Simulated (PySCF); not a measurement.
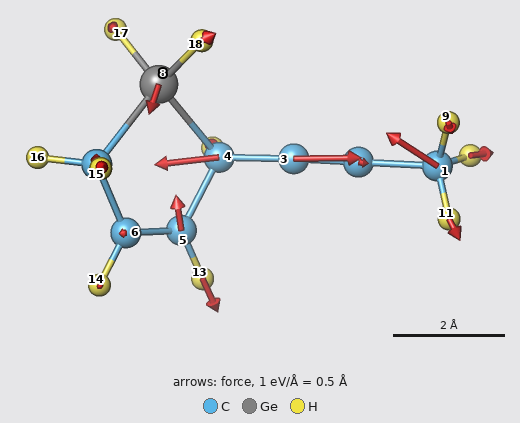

Starting geometry of C$_{7}$H$_{10}$Ge with the computed forces as red arrows. A ball-and-stick model, seen face on.

The start comes from GFN2-xTB. Its atoms were then displaced at random by about 0.01 Å.

Theory: PySCF 2.14.0, density-fitted response routines, PBE0-D3(BJ)/def2-SVP geometry optimisation, gas phase. 

Q: What follows when this structure is relaxed?

A: It isn't relaxed: the largest force vector, on a C atom, is 2.55 eV/Å. The final displacements have little in common with the starting forces (cosine between the two patterns 0.23). An H atom moves most after the best rigid fit: 0.16 Å. Largest moves by element: H 0.16 Å, C 0.08 Å, Ge 0.07 Å. Among the contacts that change: C–C 1.394 → 1.453 Å, Ge–H 1.496 → 1.537 Å, C–H 1.057 → 1.096 Å, C–H 1.074 → 1.102 Å. Bond angles that change, for instance: H–C–H 111.9° → 107.6°, C–C–H 107.8° → 111.5°, H–Ge–H 106.9° → 110.0°. After 6 geometry steps the energy has fallen by 5.43 kcal/mol.

Timing: the PBE0-D3(BJ)/def2-SVP geometry optimisation behind this (18 atoms in its input) took 3.6 min on one thread of Arm Neoverse N1, with a peak memory of 0.8 GiB. The host was shared with other jobs.
